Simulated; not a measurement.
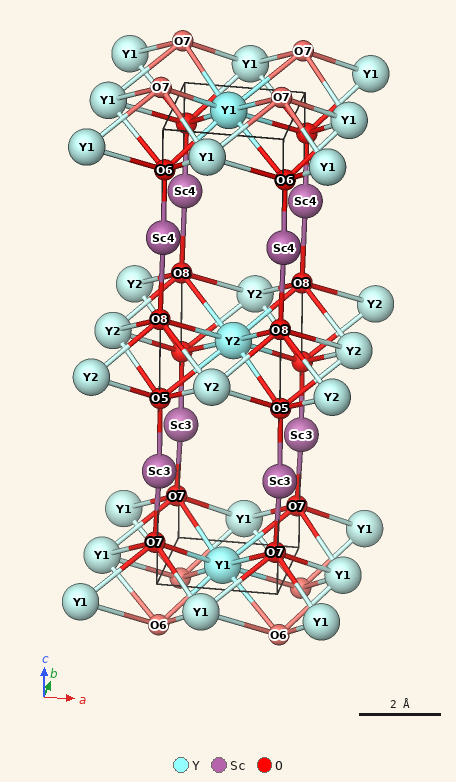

*The input geometry (ball-and-stick view of the cell of the calculation, seen at an oblique angle; neighbours outside the cell are drawn fainter; atoms are numbered from 1 in the order of the input). An atom can appear more than once, as a periodic image.*

**YScO2: geometry relaxation (part 1 of 2)**

YScO2 (P1, 8 atoms in the cell), computed with DFT PBE, scalar-relativistic, plane waves, PAW.

The structure was made by a generator, so it may or may not be a known phase. The run did not end well. Figures and captions count atoms from 1; the log counts them from 0 in places.

## Input
```yaml
crystal:
  lattice:
    - [2.1306134186, -2.1681348916, 0.0188009407]
    - [2.1420694262, 2.1795437961, -0.0657848477]
    - [-0.1386443341, -0.248577063, 12.4525286141]
  atoms:
    - { symbol: "Y", position: [0.4578639988, 0.4888554892, 0.0015958666] }
    - { symbol: "Y", position: [0.5210246193, 0.4982803158, 0.4959794318] }
    - { symbol: Sc, position: [1.0092817144, -0.0081718242, 0.2492708436] }
    - { symbol: Sc, position: [1.0205545135, -0.0333445235, 0.7657719399] }
    - { symbol: O, position: [0.0031651447, 0.0195459913, 0.4064613444] }
    - { symbol: O, position: [0.0121227211, 0.0388247212, 0.9070814856] }
    - { symbol: O, position: [0.9740475441, 0.0305135804, 0.0883920712] }
    - { symbol: O, position: [1.0019397441, -0.0345037502, 0.5854470169] }
basis:
  ecutwfc: 420
kpoints:
  mp_grid: { grid: [8, 8, 2] }
hamiltonian:
  xc: pbe
scf:
  occupations: { method: gaussian, width: 0.2 }
  lower_state_search: "off"
output:
  forces: true
  stress: true
  eigenvalues: true
relax:
  adjacent_minimum: "off"
  f_tol: 0.025
  max_steps: 60
  cell: { stress_tol: 0.25 }
```

Run on 1 thread of Intel Xeon (Granite Rapids), 192 GiB of memory available, shared host.

Command:
```bash
dft run input.yaml --threads 1 --pin off --max-ram 2560MiB --backend cpu --events-out ev --progress --plain --runs-dir out
```

## Output
```
Engine: dft, x86_64-unknown-linux-gnu
Pseudopotentials: kind: paw
Pseudopotential: Y, paw, valence charge 11, recommended cutoff 420 eV (normal), Y.paw
Pseudopotential: Sc, paw, valence charge 11, recommended cutoff 420 eV (normal), Sc.paw
Pseudopotential: O, paw, valence charge 6, recommended cutoff 420 eV (normal), O.paw
Functional definition: PBE
  parameter kappa = 0.804
  parameter beta = 0.06672455060314922
  exchange = pbe_x(kappa = kappa, mu = beta*pi^2/3)
  correlation = pbe_c(beta = beta)
Crystal: 8 atoms, lattice volume = 115.601 Å³
Basis set: ecut = 420 eV, 2237 PW (Γ), exchange–correlation on 48×48×180 points (8 copies of the dense FFT grid, shifted against one another)
Bands: 42, of which v1, the nominal top of the filled ones, is band 34 counted from 1 (33 counted from 0)
Symmetry: 1 space group operations
Space group: P1 (ITA 1), of the structure as read, at distance tolerance 4.9e-5 Å
k-points: 68 of 128 (time reversal used)
Non-local potential: Y, projectors of the file, l = 0: 3, l = 1: 2, l = 2: 2, l = 3: 1
Non-local potential: Sc, projectors of the file, l = 0: 3, l = 1: 2, l = 2: 3, l = 3: 1
Non-local potential: O, projectors of the file, l = 0: 2, l = 1: 2, l = 2: 1
PAW form: soft (Blöchl's): semilocal exchange-correlation on the pseudo side does not see the compensation charge
PAW one-centre angular grid: Y, 590 points (default); XC on 64 Gauss nodes
PAW one-centre angular grid: Sc, 590 points (default); XC on 64 Gauss nodes
PAW one-centre angular grid: O, 110 points (default); XC on 64 Gauss nodes
Initial density: superposition of atomic densities (neutral atoms: chi_scale 0, normalization atom), corrected by the library's trained network
Initial wavefunctions: pseudopotential atomic-orbital guess
Functional: x = pbe(κ = 0.804, μ = 0.2195149727645171), c = pbe(β = 0.06672455060314922)
SCF iter   1: F=—  HF=-14248.095640 eV  |F-HF|=—  |Δ(HF+E_count)|=         —  Δρ=8.55e-3  dr2=5.89e-1  ethr=1.77e-3  ⟨swp⟩=5.7  Hψ=11726  notcnv=0
preconditioner: auto → Kerker (q_TF=auto, 2.497 Å⁻¹)  [metal: Δε(μ)=0.035 eV  Ē_g=9.352 eV  σ=0.200 eV  W_gap=0.10  n_scr=28 (ndim 8)  ℏωp=20.7 eV  f_vac=0.000  D(μ)=2.37/eV (n_scr^D=6)]
SCF iter   2: F=—  HF=-14248.063302 eV  |F-HF|=—  |Δ(HF+E_count)|=   3.23e-2  Δρ=3.96e-3  dr2=1.59e-1  ethr=8.66e-4  ⟨swp⟩=1.1  Hψ=3410  notcnv=0  defer=10
SCF iter   3: F=—  HF=-14248.053604 eV  |F-HF|=—  |Δ(HF+E_count)|=   9.70e-3  Δρ=1.76e-3  dr2=3.56e-2  ethr=2.33e-4  ⟨swp⟩=1.2  Hψ=2727  notcnv=0  defer=10
SCF iter   4: F=—  HF=-14248.051063 eV  |F-HF|=—  |Δ(HF+E_count)|=   2.54e-3  Δρ=1.18e-3  dr2=6.35e-3  ethr=5.23e-5  ⟨swp⟩=1.9  Hψ=3027  notcnv=0  defer=10
SCF iter   5: F=—  HF=-14248.050323 eV  |F-HF|=—  |Δ(HF+E_count)|=   7.40e-4  Δρ=5.52e-4  dr2=9.67e-4  ethr=9.34e-6  ⟨swp⟩=2.0  Hψ=3618  notcnv=0  defer=10
SCF iter   6: F=—  HF=-14248.050212 eV  |F-HF|=—  |Δ(HF+E_count)|=   1.11e-4  Δρ=1.90e-4  dr2=1.33e-4  ethr=1.42e-6  ⟨swp⟩=2.0  Hψ=3506  notcnv=0  defer=10
SCF iter   7: F=—  HF=-14248.050204 eV  |F-HF|=—  |Δ(HF+E_count)|=   7.66e-6  Δρ=1.10e-4  dr2=2.39e-5  ethr=1.95e-7  ⟨swp⟩=2.0  Hψ=3430  notcnv=0  defer=10
SCF iter   8: F=—  HF=-14248.050306 eV  |F-HF|=—  |Δ(HF+E_count)|=   1.02e-4  Δρ=7.51e-5  dr2=9.64e-6  ethr=3.52e-8  ⟨swp⟩=2.0  Hψ=4914  notcnv=0
SCF iter   9: F=—  HF=-14248.050305 eV  |F-HF|=—  |Δ(HF+E_count)|=   1.41e-6  Δρ=2.48e-5  dr2=2.85e-6  ethr=1.42e-8  ⟨swp⟩=2.0  Hψ=3770  notcnv=0
SCF iter  10: F=—  HF=-14248.050305 eV  |F-HF|=—  |Δ(HF+E_count)|=   2.48e-7  Δρ=9.26e-6  dr2=5.38e-7  ethr=4.18e-9  ⟨swp⟩=1.3  Hψ=3049  notcnv=0
SCF iter  11: F=—  HF=-14248.050305 eV  |F-HF|=—  |Δ(HF+E_count)|=   1.36e-8  Δρ=6.99e-6  dr2=1.47e-7  ethr=7.92e-10  ⟨swp⟩=2.0  Hψ=3210  notcnv=0
SCF iter  12: F=-14248.050305 eV  HF=-14248.050305 eV  |F-HF|=2.63e-8  |Δ(HF+E_count)|=   7.85e-9  Δρ=4.22e-6  dr2=3.09e-8  ethr=1.47e-10  ⟨swp⟩=9.8  Hψ=10451  notcnv=0
SCF 1 converged in 12 iterations: F = -14248.050305 eV  dr2 = 3.09e-8
  greatest PAW one-centre occupation: 0.998 electrons in one spin orbital (limit 2), on the Sc atom at site 2 (counted from 0), in its partial waves of l = 0
relax step   1: F+E_penalty+E_count = -14248.05030476 eV  Δ(F+E_penalty+E_count) = +0.000e0 eV  max|allowed force component| = 5.232e0 eV/Å  Δτ_max = 0.0000 Å  P = +11.500 GPa  Ω = 115.601 Å³  (12 SCF iters, dr2 threshold 1.00e-7 eV, accepted)
Crystal: 8 atoms, lattice volume = 124.547 Å³
Basis set: ecut = 420 eV, 2451 PW (Γ), exchange–correlation on 48×48×180 points (8 copies of the dense FFT grid, shifted against one another)
Initial density: handed on by an earlier stage of this run
Initial wavefunctions: those handed on with the density
SCF iter   1: F=—  HF=-14248.871611 eV  |F-HF|=—  |Δ(HF+E_count)|=         —  Δρ=2.75e-2  dr2=2.69e0  ethr=3.10e-3  ⟨swp⟩=9.0  Hψ=12590  notcnv=0
preconditioner: auto → Kerker (q_TF=auto, 2.467 Å⁻¹)  [metal: Δε(μ)=0.008 eV  Ē_g=9.025 eV  σ=0.200 eV  W_gap=0.02  n_scr=32 (ndim 8)  ℏωp=20.0 eV  f_vac=0.000  D(μ)=3.48/eV (n_scr^D=26)]
SCF iter   2: F=—  HF=-14248.678284 eV  |F-HF|=—  |Δ(HF+E_count)|=   1.93e-1  Δρ=1.04e-2  dr2=6.01e-1  ethr=3.10e-3  ⟨swp⟩=2.0  Hψ=4222  notcnv=0  defer=130
SCF iter   3: F=—  HF=-14248.639904 eV  |F-HF|=—  |Δ(HF+E_count)|=   3.84e-2  Δρ=5.51e-3  dr2=2.32e-1  ethr=8.84e-4  ⟨swp⟩=1.1  Hψ=2716  notcnv=0  defer=130
SCF iter   4: F=—  HF=-14248.617343 eV  |F-HF|=—  |Δ(HF+E_count)|=   2.26e-2  Δρ=2.39e-3  dr2=4.49e-2  ethr=3.41e-4  ⟨swp⟩=1.9  Hψ=2930  notcnv=0  defer=130
SCF iter   5: F=—  HF=-14248.610371 eV  |F-HF|=—  |Δ(HF+E_count)|=   6.97e-3  Δρ=1.49e-3  dr2=6.55e-3  ethr=6.61e-5  ⟨swp⟩=1.9  Hψ=3541  notcnv=0  defer=122
SCF iter   6: F=—  HF=-14248.609666 eV  |F-HF|=—  |Δ(HF+E_count)|=   7.05e-4  Δρ=6.61e-4  dr2=5.91e-4  ethr=9.63e-6  ⟨swp⟩=2.0  Hψ=3712  notcnv=0  defer=122
SCF iter   7: F=—  HF=-14248.609847 eV  |F-HF|=—  |Δ(HF+E_count)|=   1.81e-4  Δρ=3.88e-4  dr2=2.49e-4  ethr=8.69e-7  ⟨swp⟩=2.0  Hψ=3951  notcnv=0  defer=122
SCF iter   8: F=—  HF=-14248.609828 eV  |F-HF|=—  |Δ(HF+E_count)|=   1.89e-5  Δρ=1.15e-4  dr2=4.36e-5  ethr=3.66e-7  ⟨swp⟩=2.0  Hψ=3830  notcnv=0  defer=123
SCF iter   9: F=—  HF=-14248.609826 eV  |F-HF|=—  |Δ(HF+E_count)|=   2.16e-6  Δρ=5.03e-5  dr2=7.58e-6  ethr=6.42e-8  ⟨swp⟩=2.0  Hψ=3498  notcnv=0  defer=123
SCF iter  10: F=—  HF=-14248.609825 eV  |F-HF|=—  |Δ(HF+E_count)|=   8.65e-7  Δρ=1.81e-5  dr2=1.53e-6  ethr=1.12e-8  ⟨swp⟩=2.0  Hψ=3635  notcnv=0  defer=123
SCF iter  11: F=-14248.609825 eV  HF=-14248.609825 eV  |F-HF|=2.73e-7  |Δ(HF+E_count)|=   5.29e-8  Δρ=1.61e-5  dr2=3.59e-7  ethr=1.18e-9  ⟨swp⟩=10.7  Hψ=11746  notcnv=0
SCF 2 converged in 11 iterations: F = -14248.609825 eV  dr2 = 3.59e-7
[... from here on the iterations of each SCF are left out, up to the last one ...]
relax step   2: F+E_penalty+E_count = -14248.60982470 eV  Δ(F+E_penalty+E_count) = -5.595e-1 eV  max|allowed force component| = 2.680e0 eV/Å  Δτ_max = 0.1311 Å  P = -1.723 GPa  Ω = 124.547 Å³  energy of the carried Pulay correction = -2.157e-2 eV  (11 SCF iters, dr2 threshold 8.00e-7 eV, accepted)
Crystal: 8 atoms, lattice volume = 121.349 Å³
Basis set: ecut = 420 eV, 2349 PW (Γ), exchange–correlation on 48×48×180 points (8 copies of the dense FFT grid, shifted against one another)
preconditioner: auto → Kerker (q_TF=auto, 2.477 Å⁻¹)  [metal: Δε(μ)=0.025 eV  Ē_g=9.003 eV  σ=0.200 eV  W_gap=0.07  n_scr=30 (ndim 8)  ℏωp=20.2 eV  f_vac=0.000  D(μ)=2.78/eV (n_scr^D=10)]
SCF 3 converged in 10 iterations: F = -14248.962441 eV  dr2 = 2.22e-7
relax step   3: F+E_penalty+E_count = -14248.96244132 eV  Δ(F+E_penalty+E_count) = -3.526e-1 eV  max|allowed force component| = 5.803e-1 eV/Å  Δτ_max = 0.2000 Å  P = +1.105 GPa  Ω = 121.349 Å³  energy of the carried Pulay correction = -1.405e-2 eV  (10 SCF iters, dr2 threshold 8.00e-7 eV, accepted)
Crystal: 8 atoms, lattice volume = 124.735 Å³
Basis set: ecut = 420 eV, 2423 PW (Γ), exchange–correlation on 48×48×180 points (8 copies of the dense FFT grid, shifted against one another)
preconditioner: auto → Kerker (q_TF=auto, 2.466 Å⁻¹)  [metal: Δε(μ)=0.013 eV  Ē_g=9.064 eV  σ=0.200 eV  W_gap=0.04  n_scr=34 (ndim 8)  ℏωp=19.9 eV  f_vac=0.000  D(μ)=2.97/eV (n_scr^D=16)]
SCF 4 converged in 9 iterations: F = -14249.100610 eV  dr2 = 3.77e-7
relax step   4: F+E_penalty+E_count = -14249.10060953 eV  Δ(F+E_penalty+E_count) = -1.382e-1 eV  max|allowed force component| = 6.807e-1 eV/Å  Δτ_max = 0.1144 Å  P = -0.340 GPa  Ω = 124.735 Å³  energy of the carried Pulay correction = -2.201e-2 eV  (9 SCF iters, dr2 threshold 8.00e-7 eV, accepted)
Crystal: 8 atoms, lattice volume = 126.328 Å³
Basis set: ecut = 420 eV, 2483 PW (Γ), exchange–correlation on 48×48×180 points (8 copies of the dense FFT grid, shifted against one another)
preconditioner: auto → Kerker (q_TF=auto, 2.461 Å⁻¹)  [metal: Δε(μ)=0.161 eV  Ē_g=9.134 eV  σ=0.200 eV  W_gap=0.41  n_scr=32 (ndim 8)  ℏωp=19.8 eV  f_vac=0.000  D(μ)=1.45/eV (n_scr^D=4)]
SCF 5 converged in 10 iterations: F = -14249.501896 eV  dr2 = 2.98e-7
relax step   5: F+E_penalty+E_count = -14249.50189582 eV  Δ(F+E_penalty+E_count) = -4.013e-1 eV  max|allowed force component| = 6.440e-1 eV/Å  Δτ_max = 0.1144 Å  P = +0.240 GPa  Ω = 126.328 Å³  energy of the carried Pulay correction = -2.567e-2 eV  (10 SCF iters, dr2 threshold 8.00e-7 eV, accepted)
Crystal: 8 atoms, lattice volume = 126.953 Å³
Basis set: ecut = 420 eV, 2501 PW (Γ), exchange–correlation on 48×48×180 points (8 copies of the dense FFT grid, shifted against one another)
preconditioner: auto → Kerker (q_TF=auto, 2.459 Å⁻¹)  [metal: Δε(μ)=0.174 eV  Ē_g=9.289 eV  σ=0.200 eV  W_gap=0.46  n_scr=32 (ndim 8)  ℏωp=19.8 eV  f_vac=0.000  D(μ)=0.90/eV (n_scr^D=4)]
preconditioner: auto → Resta (q_TF=auto, 2.459 Å⁻¹)  ε∞=5.5  [insulator: Δε(μ)=0.192 eV  Ē_g=9.276 eV  σ=0.200 eV  W_gap=0.50  n_scr=32 (ndim 8)  ℏωp=19.8 eV  f_vac=0.000  D(μ)=0.81/eV (n_scr^D=4)  ε∞_Penn≈5.5]
SCF 6 converged in 6 iterations: F = -14250.081308 eV  dr2 = 4.50e-7
relax step   6: F+E_penalty+E_count = -14250.08130763 eV  Δ(F+E_penalty+E_count) = -5.794e-1 eV  max|allowed force component| = 5.569e-1 eV/Å  Δτ_max = 0.1163 Å  P = +1.528 GPa  Ω = 126.953 Å³  energy of the carried Pulay correction = -2.710e-2 eV  (6 SCF iters, dr2 threshold 8.00e-7 eV, accepted)
Crystal: 8 atoms, lattice volume = 128.799 Å³
Basis set: ecut = 420 eV, 2535 PW (Γ), exchange–correlation on 48×48×180 points (8 copies of the dense FFT grid, shifted against one another)
preconditioner: auto → Resta (q_TF=auto, 2.453 Å⁻¹)  ε∞=5.4  [insulator: Δε(μ)=0.269 eV  Ē_g=9.362 eV  σ=0.200 eV  W_gap=0.65  n_scr=36 (ndim 8)  ℏωp=19.6 eV  f_vac=0.000  D(μ)=0.57/eV (n_scr^D=2)  ε∞_Penn≈5.4]
SCF 7 converged in 6 iterations: F = -14250.478898 eV  dr2 = 3.01e-7
relax step   7: F+E_penalty+E_count = -14250.47889839 eV  Δ(F+E_penalty+E_count) = -3.976e-1 eV  max|allowed force component| = 2.127e-1 eV/Å  Δτ_max = 0.0877 Å  P = +0.343 GPa  Ω = 128.799 Å³  energy of the carried Pulay correction = -3.127e-2 eV  (6 SCF iters, dr2 threshold 8.00e-7 eV, accepted)
Crystal: 8 atoms, lattice volume = 128.458 Å³
Basis set: ecut = 420 eV, 2533 PW (Γ), exchange–correlation on 48×48×180 points (8 copies of the dense FFT grid, shifted against one another)
preconditioner: auto → Resta (q_TF=auto, 2.454 Å⁻¹)  ε∞=5.3  [insulator: Δε(μ)=0.262 eV  Ē_g=9.422 eV  σ=0.200 eV  W_gap=0.62  n_scr=38 (ndim 8)  ℏωp=19.6 eV  f_vac=0.000  D(μ)=0.78/eV (n_scr^D=4)  ε∞_Penn≈5.3]
SCF 8 converged in 6 iterations: F = -14250.707753 eV  dr2 = 5.08e-8
relax step   8: F+E_penalty+E_count = -14250.70775322 eV  Δ(F+E_penalty+E_count) = -2.289e-1 eV  max|allowed force component| = 9.383e-2 eV/Å  Δτ_max = 0.0326 Å  P = -0.573 GPa  Ω = 128.458 Å³  energy of the carried Pulay correction = -3.050e-2 eV  (6 SCF iters, dr2 threshold 8.00e-7 eV, accepted)
Crystal: 8 atoms, lattice volume = 127.481 Å³
Basis set: ecut = 420 eV, 2521 PW (Γ), exchange–correlation on 48×48×180 points (8 copies of the dense FFT grid, shifted against one another)
preconditioner: auto → Resta (q_TF=auto, 2.457 Å⁻¹)  ε∞=5.4  [insulator: Δε(μ)=0.240 eV  Ē_g=9.453 eV  σ=0.200 eV  W_gap=0.58  n_scr=38 (ndim 8)  ℏωp=19.7 eV  f_vac=0.000  D(μ)=0.93/eV (n_scr^D=4)  ε∞_Penn≈5.4]
SCF 9 converged in 6 iterations: F = -14250.726615 eV  dr2 = 1.17e-8
relax step   9: F+E_penalty+E_count = -14250.72661544 eV  Δ(F+E_penalty+E_count) = -1.886e-2 eV  max|allowed force component| = 1.174e-2 eV/Å  Δτ_max = 0.0120 Å  P = -0.011 GPa  Ω = 127.481 Å³  energy of the carried Pulay correction = -2.830e-2 eV  (6 SCF iters, dr2 threshold 8.00e-7 eV, accepted)
Initial wavefunctions: pseudopotential atomic-orbital guess (no wavefunctions were taken with the density)
preconditioner: auto → Resta (q_TF=auto, 2.457 Å⁻¹)  ε∞=5.3  [insulator: Δε(μ)=0.240 eV  Ē_g=9.468 eV  σ=0.200 eV  W_gap=0.58  n_scr=38 (ndim 8)  ℏωp=19.7 eV  f_vac=0.000  D(μ)=0.93/eV (n_scr^D=4)  ε∞_Penn≈5.3]
SCF 10 converged in 7 iterations: F = -14251.513176 eV  dr2 = 2.41e-10
relax step  10: F+E_penalty+E_count = -14251.51317635 eV  Δ(F+E_penalty+E_count) = -7.866e-1 eV  max|allowed force component| = 1.370e-2 eV/Å  Δτ_max = 0.0000 Å  P = +5.426 GPa  Ω = 127.481 Å³  stress off target by 1.36e1 GPa  SCF on the basis re-selected at this cell (its energy is not comparable with the rows above)  (7 SCF iters)
basis re-selected at this cell: Δ(F+E_penalty+E_count) = -7.866e-1 eV, ΔP = +5.437 GPa vs the last step (what re-selecting the basis moved, of the pressure what is left beyond the Pulay correction that the steps carried, after the strain that the cell walked since its last selection, with what the two solves' SCF thresholds leave and, on support functions, any second-order correction that the steps lacked; it is no measure of the basis error at this ecutwfc). This SCF's stress stands 1.36e1 GPa from its target on what of the cell is left free (relax.cell.stress_tol is 2.50e-1 GPa) and its largest allowed force component is 1.37e-2 eV/Å (relax.f_tol is 2.50e-2 eV/Å): not within both, so this SCF does not close the relaxation
Crystal: 8 atoms, lattice volume = 129.513 Å³
Basis set: ecut = 420 eV, 2551 PW (Γ), exchange–correlation on 48×48×180 points (8 copies of the dense FFT grid, shifted against one another)
preconditioner: auto → Kerker (q_TF=auto, 2.451 Å⁻¹)  [metal: Δε(μ)=0.099 eV  Ē_g=9.442 eV  σ=0.200 eV  W_gap=0.27  n_scr=42 (ndim 8)  ℏωp=19.6 eV  f_vac=0.000  D(μ)=1.42/eV (n_scr^D=4)]
SCF 11 converged in 7 iterations: F = -14251.846797 eV  dr2 = 6.59e-7
relax step  11: F+E_penalty+E_count = -14251.84679666 eV  Δ(F+E_penalty+E_count) = -3.336e-1 eV  max|allowed force component| = 2.211e-2 eV/Å  Δτ_max = 0.0097 Å  P = +3.974 GPa  Ω = 129.513 Å³  energy of the carried Pulay correction = -5.016e-3 eV  (7 SCF iters, dr2 threshold 8.00e-7 eV, accepted)
Crystal: 8 atoms, lattice volume = 132.528 Å³
Basis set: ecut = 420 eV, 2581 PW (Γ), exchange–correlation on 48×48×180 points (8 copies of the dense FFT grid, shifted against one another)
preconditioner: auto → Kerker (q_TF=auto, 2.441 Å⁻¹)  [metal: Δε(μ)=0.117 eV  Ē_g=9.348 eV  σ=0.200 eV  W_gap=0.31  n_scr=42 (ndim 8)  ℏωp=19.3 eV  f_vac=0.000  D(μ)=1.79/eV (n_scr^D=6)]
SCF 12 converged in 7 iterations: F = -14252.065378 eV  dr2 = 3.70e-7
relax step  12: F+E_penalty+E_count = -14252.06537816 eV  Δ(F+E_penalty+E_count) = -2.186e-1 eV  max|allowed force component| = 1.461e-2 eV/Å  Δτ_max = 0.0090 Å  P = +1.452 GPa  Ω = 132.528 Å³  energy of the carried Pulay correction = -1.359e-2 eV  (7 SCF iters, dr2 threshold 8.00e-7 eV, accepted)
Crystal: 8 atoms, lattice volume = 133.342 Å³
Basis set: ecut = 420 eV, 2591 PW (Γ), exchange–correlation on 48×48×180 points (8 copies of the dense FFT grid, shifted against one another)
preconditioner: auto → Kerker (q_TF=auto, 2.439 Å⁻¹)  [metal: Δε(μ)=0.045 eV  Ē_g=6.258 eV  σ=0.200 eV  W_gap=0.12  n_scr=42 (ndim 8)  ℏωp=17.0 eV  f_vac=0.000  D(μ)=1.99/eV (n_scr^D=6)]
SCF 13 converged in 7 iterations: F = -14252.169140 eV  dr2 = 7.99e-7
relax step  13: F+E_penalty+E_count = -14252.16914046 eV  Δ(F+E_penalty+E_count) = -1.038e-1 eV  max|allowed force component| = 7.676e-2 eV/Å  Δτ_max = 0.0118 Å  P = +0.868 GPa  Ω = 133.342 Å³  energy of the carried Pulay correction = -1.626e-2 eV  (7 SCF iters, dr2 threshold 8.00e-7 eV, accepted)
Crystal: 8 atoms, lattice volume = 134.346 Å³
Basis set: ecut = 420 eV, 2595 PW (Γ), exchange–correlation on 48×48×180 points (8 copies of the dense FFT grid, shifted against one another)
preconditioner: auto → Kerker (q_TF=auto, 2.436 Å⁻¹)  [metal: Δε(μ)=0.097 eV  Ē_g=6.214 eV  σ=0.200 eV  W_gap=0.26  n_scr=38 (ndim 8)  ℏωp=17.0 eV  f_vac=0.000  D(μ)=2.01/eV (n_scr^D=6)]
SCF 14 converged in 6 iterations: F = -14252.175047 eV  dr2 = 5.75e-7
relax step  14: F+E_penalty+E_count = -14252.17504714 eV  Δ(F+E_penalty+E_count) = -5.907e-3 eV  max|allowed force component| = 5.747e-3 eV/Å  Δτ_max = 0.0038 Å  P = +0.013 GPa  Ω = 134.346 Å³  energy of the carried Pulay correction = -1.961e-2 eV  (6 SCF iters, dr2 threshold 8.00e-7 eV, accepted)
preconditioner: auto → Kerker (q_TF=auto, 2.436 Å⁻¹)  [metal: Δε(μ)=0.098 eV  Ē_g=6.209 eV  σ=0.200 eV  W_gap=0.26  n_scr=38 (ndim 8)  ℏωp=17.0 eV  f_vac=0.000  D(μ)=2.02/eV (n_scr^D=6)]
SCF 15 converged in 7 iterations: F = -14252.264455 eV  dr2 = 1.64e-9
```

Run time: the PBE cell relaxation behind this (8 atoms in its input) was stopped at its time limit after 5.3 min of wall time on one thread of Intel Xeon 6975P-C (Granite Rapids). The machine was shared, so the time is rough. The program was a development build.
